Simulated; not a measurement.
# Geometry relaxation, with input and output: SiNH5

The run: geometry relaxation of SiNH5. Method and program: RKS PBE0-D4/def2-SVP.

The input holds or restrains some coordinates. It belongs to a series of runs on one base structure; here: pulled along the bonds that form and break, towards end B. Figures and captions count atoms from 1; the log counts them from 0 in places.

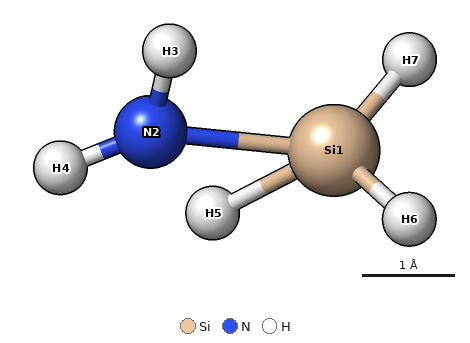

**Figure 1.** The input geometry (ball-and-stick view, seen at a tilt; atoms are numbered from 1 in the order of the input).

### The input
```yaml
crystal:
  periodic: [false, false, false]
  atoms:
    - { symbol: Si, position_ang: [0.0, 0.0, 0.0] }
    - { symbol: "N", position_ang: [1.1383, 0.0, 1.6687] }
    - { symbol: H, position_ang: [0.2613, -0.2713, 2.1987] }
    - { symbol: H, position_ang: [2.0153, 0.2713, 2.1987] }
    - { symbol: H, position_ang: [1.6341, 0.0, 0.2923] }
    - { symbol: H, position_ang: [-0.6877, 1.1914, -0.4862] }
    - { symbol: H, position_ang: [-0.6877, -1.1914, -0.4862] }
basis:
  gaussian: { orbitals: def2-SVP }
hamiltonian:
  xc: pbe0
  dispersion: d4
relax:
  f_tol: 0.15
  max_steps: 25
  restrain:
    - { distance: [1, 4], at: 1.06, k: 30.0 }
    - { distance: [0, 1], at: 3.02, k: 30.0 }
    - { distance: [0, 4], at: 2.66, k: 30.0 }
```

Launch command:
```bash
dft run input.yaml --threads 1 --pin off --max-ram 2048MiB --backend cpu --events-out ev --progress --plain --runs-dir out
```

### Output
```
The last accepted step is kept in [file] (removed where the run ends without a failure and the disk answers)
Engine: dft, x86_64-unknown-linux-gnu
Functional definition: PBE0
  parameter a = 0.25
  parameter kappa = 0.804
  parameter beta = 0.06672455060314922
  exchange = (1 - a)*pbe_x(kappa = kappa, mu = beta*pi^2/3) + a*exact_x
  correlation = pbe_c(beta = beta)
610 factors; integrals over basis functions are off by at most 5.2e-4 eV
mean field evaluation 1: about -9429.7161 eV, gradient 5.1e1 eV
mean field evaluation 2: about -9408.5642 eV, gradient 9.9e1 eV
mean field evaluation 4: about -9435.3980 eV, gradient 4.7e0 eV
mean field evaluation 8: about -9435.4846 eV, gradient 1.0e-1 eV
mean field -9435.48459780 eV, -346.7476633682 hartree, gradient 1.4e-5 eV, S^2 0.000000; 0 other end points of the search recorded, 0 dependent functions left out
the calculation of the forces begins
reference -9435.48461968 eV, -346.7476641721 hartree; 13, 13 occupied and 44, 44 virtual orbitals, 610 factors
relax step   1: F+E_penalty+E_count = -9435.55155624 eV  Δ(F+E_penalty+E_count) = +0.000e0 eV  max|allowed force component| = 5.107e0 eV/Å  E_restraint = 32.43556656 eV  max|allowed force component, restraints' pulls added| = 4.133e1 eV/Å  Δτ_max = 0.0000 Å  (24 SCF iters, accepted)
  distance N 1 - H 4 = 1.4630 Å
  distance Si 0 - N 1 = 2.0200 Å
  distance Si 0 - H 4 = 1.6600 Å
these checks for a lower state are left out or cut short: starts, cluster_reference, orbital_swaps, neighbouring_geometries, increment
610 factors; integrals over basis functions are off by at most 4.9e-4 eV
mean field evaluation 16: about -9433.6006 eV, gradient 1.2e1 eV
mean field -9434.11509341 eV, -346.6973350101 hartree, gradient 2.7e-5 eV, S^2 0.000000; 0 other end points of the search recorded, 0 dependent functions left out
[... from here on the field's lines of each further geometry are left out, up to the last ...]
relax step   2: F+E_penalty+E_count = -9434.19159467 eV  Δ(F+E_penalty+E_count) = +1.360e0 eV  max|allowed force component| = 6.213e0 eV/Å  E_restraint = 18.20825402 eV  max|allowed force component, restraints' pulls added| = 2.778e1 eV/Å  Δτ_max = 0.1949 Å  (29 SCF iters, accepted)
relax step   3: F+E_penalty+E_count = -9433.28509214 eV  Δ(F+E_penalty+E_count) = +9.065e-1 eV  max|allowed force component| = 5.433e0 eV/Å  E_restraint = 7.91571128 eV  max|allowed force component, restraints' pulls added| = 1.647e1 eV/Å  Δτ_max = 0.1948 Å  (36 SCF iters, accepted)
relax step   4: F+E_penalty+E_count = -9434.05928412 eV  Δ(F+E_penalty+E_count) = -7.742e-1 eV  max|allowed force component| = 4.444e0 eV/Å  E_restraint = 1.84814335 eV  max|allowed force component, restraints' pulls added| = 1.009e1 eV/Å  Δτ_max = 0.1946 Å  (34 SCF iters, accepted)
relax step   5: F+E_penalty+E_count = -9435.50721229 eV  Δ(F+E_penalty+E_count) = -1.448e0 eV  max|allowed force component| = 4.116e0 eV/Å  E_restraint = 0.09715629 eV  max|allowed force component, restraints' pulls added| = 4.421e0 eV/Å  Δτ_max = 0.1946 Å  (30 SCF iters, accepted)
relax step   6: F+E_penalty+E_count = -9436.67969748 eV  Δ(F+E_penalty+E_count) = -1.172e0 eV  max|allowed force component| = 3.041e0 eV/Å  E_restraint = 0.01857163 eV  max|allowed force component, restraints' pulls added| = 2.860e0 eV/Å  Δτ_max = 0.1949 Å  (29 SCF iters, accepted)
relax step   7: F+E_penalty+E_count = -9437.40117773 eV  Δ(F+E_penalty+E_count) = -7.215e-1 eV  max|allowed force component| = 1.100e0 eV/Å  E_restraint = 0.10103471 eV  max|allowed force component, restraints' pulls added| = 2.646e0 eV/Å  Δτ_max = 0.1947 Å  (25 SCF iters, accepted)
relax step   8: F+E_penalty+E_count = -9437.73204175 eV  Δ(F+E_penalty+E_count) = -3.309e-1 eV  max|allowed force component| = 1.434e0 eV/Å  E_restraint = 0.01172210 eV  max|allowed force component, restraints' pulls added| = 1.095e0 eV/Å  Δτ_max = 0.1947 Å  (27 SCF iters, accepted)
relax step   9: F+E_penalty+E_count = -9437.90447160 eV  Δ(F+E_penalty+E_count) = -1.724e-1 eV  max|allowed force component| = 1.024e0 eV/Å  E_restraint = 0.01854482 eV  max|allowed force component, restraints' pulls added| = 1.216e0 eV/Å  Δτ_max = 0.1950 Å  (26 SCF iters, accepted)
relax step  10: F+E_penalty+E_count = -9438.00069581 eV  Δ(F+E_penalty+E_count) = -9.622e-2 eV  max|allowed force component| = 1.098e0 eV/Å  E_restraint = 0.02117583 eV  max|allowed force component, restraints' pulls added| = 5.405e-1 eV/Å  Δτ_max = 0.1998 Å  (26 SCF iters, accepted)
relax step  11: F+E_penalty+E_count = -9438.06587030 eV  Δ(F+E_penalty+E_count) = -6.517e-2 eV  max|allowed force component| = 1.694e0 eV/Å  E_restraint = 0.04744400 eV  max|allowed force component, restraints' pulls added| = 4.883e-1 eV/Å  Δτ_max = 0.1997 Å  (26 SCF iters, accepted)
relax step  12: F+E_penalty+E_count = -9438.14523953 eV  Δ(F+E_penalty+E_count) = -7.937e-2 eV  max|allowed force component| = 1.577e0 eV/Å  E_restraint = 0.04158073 eV  max|allowed force component, restraints' pulls added| = 2.857e-1 eV/Å  Δτ_max = 0.2000 Å  (27 SCF iters, accepted)
relax step  13: F+E_penalty+E_count = -9438.07833969 eV  Δ(F+E_penalty+E_count) = +6.690e-2 eV  max|allowed force component| = 1.387e0 eV/Å  E_restraint = 0.03996788 eV  max|allowed force component, restraints' pulls added| = 2.497e0 eV/Å  Δτ_max = 0.1952 Å  (26 SCF iters, rejected (line search))
the calculation of the forces begins
reference -9438.09732249 eV, -346.8436792292 hartree; 13, 13 occupied and 44, 44 virtual orbitals, 610 factors
relax step  14: F+E_penalty+E_count = -9438.16355598 eV  Δ(F+E_penalty+E_count) = -1.832e-2 eV  max|allowed force component| = 1.583e0 eV/Å  E_restraint = 0.03408409 eV  max|allowed force component, restraints' pulls added| = 9.589e-2 eV/Å  Δτ_max = 0.0972 Å  (27 SCF iters, accepted)
  distance N 1 - H 4 = 1.0345 Å
  distance Si 0 - N 1 = 2.9834 Å
  distance Si 0 - H 4 = 2.6767 Å
```

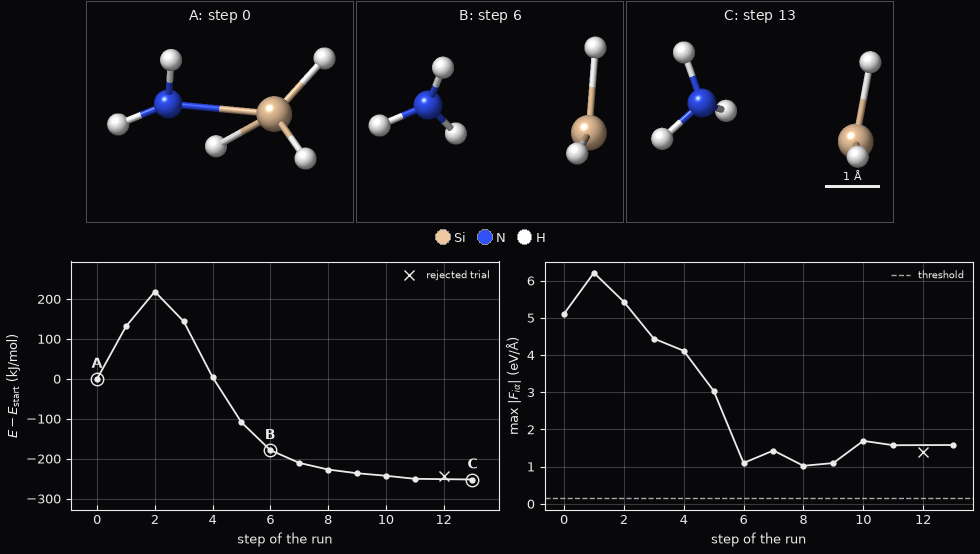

**Figure 2.** Frames of the restrained relaxation (ball-and-stick view, seen at a tilt) above the curves, on which the letters mark them (the first geometry is step 0 here and step 1 in the log).

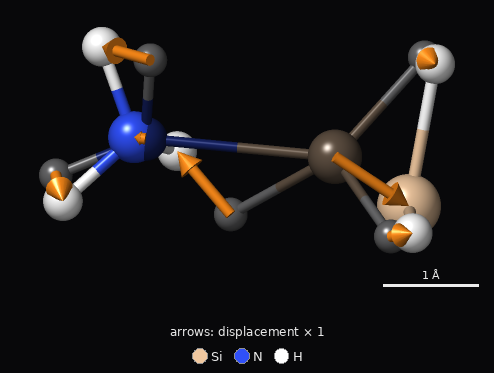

**Figure 3.** Start (faint) and end (solid) with the displacements as orange arrows, at true length (ball-and-stick view, seen at a tilt). The two geometries are laid on each other by the best rigid fit. The atom that moves furthest after the best rigid fit is Si1 (0.97 Å). Largest moves by element: Si 0.97 Å, H 0.88 Å, N 0.12 Å. Among the contacts that change: Si1–H5 1.660 → 2.677 Å, Si1–N2 2.020 → 2.983 Å, N2–H5 1.463 → 1.035 Å, Si1–H6 1.459 → 1.531 Å. New bonds form: N2–H5 (1.46 → 1.03 Å). Bonds break: Si1–H5 (1.66 → 2.68 Å), Si1–N2 (2.02 → 2.98 Å). Among the angles that change: H6–Si1–H7 109.5° → 92.2°, H3–N2–H4 120.0° → 111.7°. Over 13 geometry steps the energy falls by 252.0 kJ/mol. Largest force component: 5.1 eV/Å at the start, 1.6 eV/Å at the end. The line search rejected the trial step at point 12 (counted from 0) and went back. (Atoms are counted from 1 in the order of the input.)

```
610 factors; integrals over basis functions are off by at most 6.7e-4 eV
mean field -9438.09729793 eV, -346.8436783268 hartree, gradient 6.4e-6 eV, S^2 0.000000; 1 other end points of the search recorded, 0 dependent functions left out
the calculation of the forces begins
reference -9438.09732249 eV, -346.8436792292 hartree; 13, 13 occupied and 44, 44 virtual orbitals, 610 factors
Total energy: -9438.16358054 eV, -346.8461141678 hartree
Atom 0 at    -0.093046     0.180956    -0.921055 Å, force     0.150291     0.057616     0.634850 eV/Å
Atom 1 at     1.254236    -0.006555     1.734157 Å, force    -0.237791    -0.216359    -1.582698 eV/Å
Atom 2 at     1.021762    -0.703722     2.431604 Å, force     0.024226    -0.032594     0.074607 eV/Å
Atom 3 at     1.853433     0.717560     2.113085 Å, force     0.042709     0.014298     0.056545 eV/Å
Atom 4 at     1.729140    -0.456976     0.933036 Å, force     0.027797     0.175490     0.844320 eV/Å
Atom 5 at    -1.102354     1.236802    -0.463716 Å, force    -0.008137    -0.002873    -0.031035 eV/Å
Atom 6 at    -0.989571    -0.968066    -0.441110 Å, force     0.000906     0.004422     0.003411 eV/Å
Dipole moment:     0.331625    -0.130984     0.431269 e Å
```

### Trajectory as extended XYZ (Å, eV, eV/Å), 14 frames, from step=1 to step=14
```
7
Properties=species:S:1:pos:R:3:forces:R:3 step=1 energy=-9435.55156
Si    0.0000    0.0000    0.0000    5.1072   1.0454  -0.0304
N     1.1383    0.0000    1.6687   -4.2242  -0.8570   1.8394
H     0.2613   -0.2713    2.1987    2.5940   0.3915   0.9955
H     2.0153    0.2713    2.1987   -1.8704  -0.1211  -1.2711
H     1.6341    0.0000    0.2923   -1.2345  -0.3175  -2.7929
H    -0.6877    1.1914   -0.4862   -0.3236   0.6437   0.5270
H    -0.6877   -1.1914   -0.4862   -0.0486  -0.7849   0.7325
7
Properties=species:S:1:pos:R:3:forces:R:3 step=2 energy=-9434.19160
Si   -0.1525    0.0062   -0.1212    6.2125   0.7230   0.9369
N     1.1913   -0.0122    1.7051   -4.0407  -1.2021  -1.0958
H     0.2844   -0.2674    2.2068    2.7762   0.2649   0.0663
H     2.0177    0.2755    2.2013   -0.1770   0.7028   0.1867
H     1.7333   -0.0025    0.3731   -2.7818  -0.5914  -0.4038
H    -0.7017    1.2102   -0.4905   -1.1830   2.2719   0.0164
H    -0.6989   -1.2098   -0.4886   -0.8063  -2.1691   0.2934
7
Properties=species:S:1:pos:R:3:forces:R:3 step=3 energy=-9433.28509
Si   -0.2938    0.0137   -0.2552    5.4326   0.0782   0.1732
N     1.2651   -0.0281    1.7229   -3.4695  -1.6682  -3.9404
H     0.3125   -0.2651    2.1979    3.0656   0.2727  -1.0971
H     2.0293    0.2877    2.2117    1.6047   1.5845   1.9916
H     1.7899   -0.0116    0.4920   -3.3907  -0.8064   2.4911
H    -0.7182    1.2403   -0.4941   -1.8399   3.8647   0.0219
H    -0.7113   -1.2370   -0.4892   -1.4027  -3.3256   0.3597
7
Properties=species:S:1:pos:R:3:forces:R:3 step=4 energy=-9434.05928
Si   -0.4079    0.0154   -0.4129    4.4441   0.0787  -1.2451
N     1.3355   -0.0548    1.7097   -1.2506  -0.9336  -3.1630
H     0.3557   -0.2624    2.1672    3.0782   0.3242  -1.7262
H     2.0648    0.3159    2.2484    0.4954   1.0944   1.6900
H     1.8151   -0.0286    0.6498   -3.0700  -0.8717   3.0361
H    -0.7516    1.3085   -0.4931   -1.9649   3.1650   0.5978
H    -0.7381   -1.2941   -0.4831   -1.7322  -2.8571   0.8104
7
Properties=species:S:1:pos:R:3:forces:R:3 step=5 energy=-9435.50721
Si   -0.4256    0.0245   -0.6064    4.1156  -0.2411  -2.3213
N     1.3906   -0.0730    1.7192   -1.1721  -0.8417  -1.2737
H     0.4452   -0.2521    2.1104    1.3226   0.0030  -0.9907
H     2.0560    0.3384    2.2886    0.9762   1.2971   1.9495
H     1.8074   -0.0576    0.7773   -1.4594  -0.7175   0.1589
H    -0.8082    1.3831   -0.4583   -2.0155   1.0934   1.2088
H    -0.7918   -1.3633   -0.4448   -1.7674  -0.5932   1.2685
7
Properties=species:S:1:pos:R:3:forces:R:3 step=6 energy=-9436.67970
Si   -0.3300    0.0267   -0.7763    2.3697   0.0970  -1.4815
N     1.3940   -0.0925    1.7323    3.0412   0.9252  -0.3272
H     0.4798   -0.2583    2.0796   -0.6955  -0.3184  -0.2176
H     2.0714    0.3829    2.3529   -1.1957  -0.2302  -0.3057
H     1.8207   -0.0930    0.7876   -1.3689  -0.5991   0.6294
H    -0.8938    1.3922   -0.4036   -1.1300  -0.6199   0.8199
H    -0.8684   -1.3580   -0.3866   -1.0208   0.7454   0.8827
7
Properties=species:S:1:pos:R:3:forces:R:3 step=7 energy=-9437.40118
Si   -0.1816    0.0398   -0.9016   -0.0595   0.1485   0.3780
N     1.4294   -0.0821    1.7282    0.2938  -0.0963  -0.5322
H     0.4824   -0.2809    2.0385    0.4564  -0.1825  -0.6381
H     2.0190    0.4194    2.3524    0.0425   0.6409   0.6273
H     1.8815   -0.1499    0.8141   -0.9467  -0.5805   0.2740
H    -0.9974    1.2899   -0.3360    0.0710  -1.0298  -0.0897
H    -0.9597   -1.2362   -0.3095    0.1425   1.0998  -0.0194
7
Properties=species:S:1:pos:R:3:forces:R:3 step=8 energy=-9437.73204
Si   -0.1215    0.0750   -0.8613   -0.0493   0.1707   0.4206
N     1.4516   -0.1108    1.7230    1.4344   0.9220  -0.4426
H     0.5145   -0.3810    1.9765    0.0686  -0.3131  -0.2704
H     1.9232    0.5872    2.3291   -0.8171  -0.6236  -0.8676
H     1.9328   -0.2908    0.8170   -0.9400  -0.1946   1.2095
H    -1.0436    1.2095   -0.3263    0.1269  -0.3728  -0.0674
H    -0.9835   -1.0892   -0.2720    0.1765   0.4113   0.0180
7
Properties=species:S:1:pos:R:3:forces:R:3 step=9 energy=-9437.90447
Si   -0.0886    0.1166   -0.8363    0.1658   0.0596   0.3733
N     1.4665   -0.1336    1.7278    0.5998   1.0237  -0.3208
H     0.5575   -0.4897    1.9946    0.2301  -0.1354  -0.1701
H     1.8184    0.7118    2.2217   -0.6397  -0.9895  -0.8464
H     1.9314   -0.3890    0.8443   -0.4951  -0.0254   0.8807
H    -1.0507    1.1943   -0.3212    0.0385  -0.0055   0.0329
H    -0.9609   -1.0105   -0.2449    0.1005   0.0725   0.0504
7
Properties=species:S:1:pos:R:3:forces:R:3 step=10 energy=-9438.00070
Si   -0.0713    0.1562   -0.8561    0.1761   0.0248   0.5688
N     1.4400   -0.1110    1.7225   -0.0403   0.2824  -1.0981
H     0.6512   -0.5884    2.1409    0.2680   0.0336  -0.1215
H     1.7474    0.7844    2.1049   -0.2704  -0.5277  -0.3453
H     1.8787   -0.4681    0.8615   -0.2469   0.1574   0.9862
H    -1.0419    1.2110   -0.3086    0.0485   0.0048   0.0062
H    -0.9305   -0.9842   -0.2790    0.0650   0.0247   0.0037
7
Properties=species:S:1:pos:R:3:forces:R:3 step=11 energy=-9438.06587
Si   -0.0695    0.1897   -0.9000    0.2309   0.0207   0.8048
N     1.3598   -0.0762    1.6936   -0.7253  -0.7129  -1.6942
H     0.7666   -0.6482    2.2925    0.4184   0.3044  -0.2569
H     1.7113    0.8037    2.0244    0.1480   0.0790   0.0961
H     1.8034   -0.5211    0.8737   -0.0403   0.3203   1.1577
H    -1.0223    1.2269   -0.2930   -0.0051  -0.0155  -0.0510
H    -0.8757   -0.9748   -0.3053   -0.0267   0.0040  -0.0566
7
Properties=species:S:1:pos:R:3:forces:R:3 step=12 energy=-9438.14524
Si   -0.0872    0.1758   -0.9150    0.1661   0.0659   0.6951
N     1.2963   -0.0221    1.7163   -0.4864  -0.1692  -1.5771
H     0.9333   -0.6823    2.3974    0.2259   0.1274  -0.0629
H     1.8240    0.7555    2.1004   -0.0056  -0.2409  -0.0164
H     1.7602   -0.4769    0.9132    0.0890   0.2093   1.0036
H    -1.0720    1.2261   -0.3935   -0.0060   0.0034  -0.0516
H    -0.9811   -0.9761   -0.4328    0.0171   0.0042   0.0092
7
Properties=species:S:1:pos:R:3:forces:R:3 step=13 energy=-9438.07834 accepted=F
Si   -0.0959    0.1756   -0.9503   -0.0076   0.0388   0.6595
N     1.2007    0.0279    1.7289    0.6339  -0.9305   0.8380
H     1.1026   -0.7130    2.4898   -0.0800   1.1296  -1.3869
H     1.8964    0.6921    2.1338   -0.7010  -0.4139  -0.5869
H     1.6911   -0.4424    0.9492    0.0575   0.1319   0.5878
H    -1.1019    1.2281   -0.4732    0.0222   0.0044  -0.0831
H    -1.0194   -0.9683   -0.4922    0.0749   0.0396  -0.0284
7
Properties=species:S:1:pos:R:3:forces:R:3 step=14 energy=-9438.16356
Si   -0.0930    0.1810   -0.9211    0.1503   0.0576   0.6349
N     1.2542   -0.0066    1.7342   -0.2378  -0.2164  -1.5827
H     1.0218   -0.7037    2.4316    0.0242  -0.0326   0.0746
H     1.8534    0.7176    2.1131    0.0427   0.0143   0.0565
H     1.7291   -0.4570    0.9330    0.0278   0.1755   0.8443
H    -1.1024    1.2368   -0.4637   -0.0081  -0.0029  -0.0310
H    -0.9896   -0.9681   -0.4411    0.0009   0.0044   0.0034
```

### Key numbers

| quantity | value |
| --- | --- |
| outcome | converged under the restraints of the input |
| total energy | −9438.1636 eV |
| mean-field energy | −9438.0973 eV |
| largest force (length of the vector) at the end, held atoms and coordinates included | 1.615 eV/Å |
| hardware | 1 thread of Intel Xeon (Granite Rapids), 32 GiB of memory available, shared host |
| wall time | 12 s |
| peak memory | 0.13 GiB |
